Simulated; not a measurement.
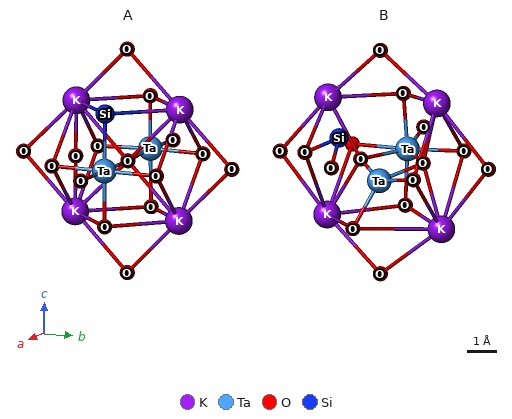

Two geometries of a defect cell of composition K$_{8}$Ta$_{8}$O$_{24}$Si, drawn at one scale. One is the start of a relaxation, the other its converged end. The picture is a ball-and-stick view of the atoms within 4.2 Å of the atom that moves most (axes of the cell of the calculation (origin shifted)), seen slightly off an axis.

All numbers below come from an electronic-structure code, DFT, PBEsol, PAW, plane waves. Set-up: plane-wave cutoff 420 eV; k-point mesh 1 × 1 × 1; mesh shifted by (0.25, 0.25, 0.25); no spin polarisation; atoms relaxed in a fixed cell; force threshold 0.03 eV/Å; at most 80 steps.

> Which of the two is the end point?

Structure B is the relaxed one. The atom that moves furthest is an O atom (1.39 Å along [−1 3 0]). Largest moves by element: O 1.39 Å, Si 1.15 Å, Ta 0.99 Å, K 0.44 Å. The lattice vectors keep their values. Among the contacts that change: K–O 2.797 → 4.110 Å, O–Si 2.851 → 1.674 Å, O–Si 2.858 → 1.702 Å, O–Ta 2.012 → 3.062 Å. New bonds form: O–Si (2.85 → 1.67 Å), O–Si (2.86 → 1.70 Å), O–Ta (2.76 → 1.89 Å), O–Ta (2.82 → 2.05 Å). Bonds break: K–O (2.80 → 4.11 Å), K–O (2.81 → 4.11 Å), K–Si (2.79 → 3.79 Å), O–Ta (1.99 → 2.79 Å). Bond angles that change, for instance: Ta–O–Ta 177.6° → 107.9°, K–O–K 179.6° → 118.7°, K–O–K 90.3° → 138.7°. The energy falls by 16.202 eV per cell of the calculation in 17 geometry steps. Largest force component: 16 eV/Å at the start, 0.026 eV/Å at the end. Cost: 17 s on 1 × NVIDIA GB300 Max-Q with 8 threads of Arm Neoverse-V2, peak memory 1.9 GiB.

Limits of the set-up: the periodic images lie only 8.0 Å apart, so the values are limited by the cell's size.
